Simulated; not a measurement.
# Sr on the Pd(110) surface

Sr atoms on one face of a Pd(110) slab of five planes, one for every four atoms of the outermost plane. The atoms were relaxed with PBEsol. Deeper planes are drawn paler.

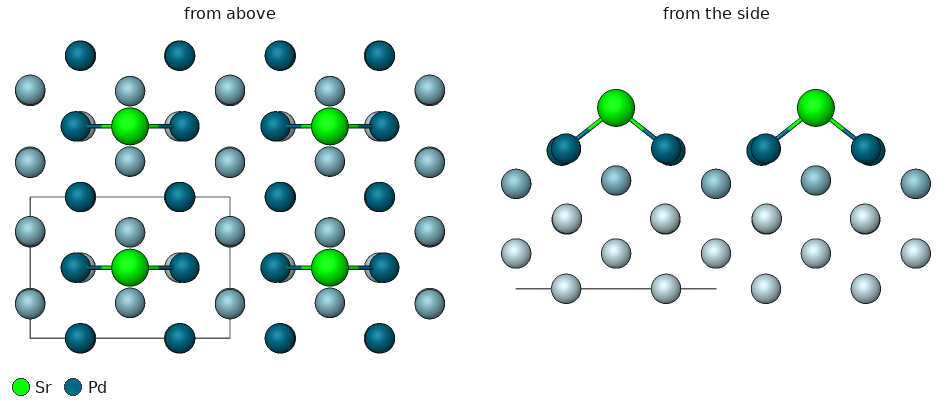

Each Sr sits on a bridge between two atoms, 1.63 Å above the outermost plane of Pd, with Sr–Pd distances of 2.69 Å. Whether another site would be lower in energy isn't told by this run.

Run time: 21 min on 4 threads of Arm Neoverse V1, shared host (relaxation of atoms and DOS, PBEsol, SrPd20, 21 atoms, k-mesh 4×6×1, cutoff 420 eV).
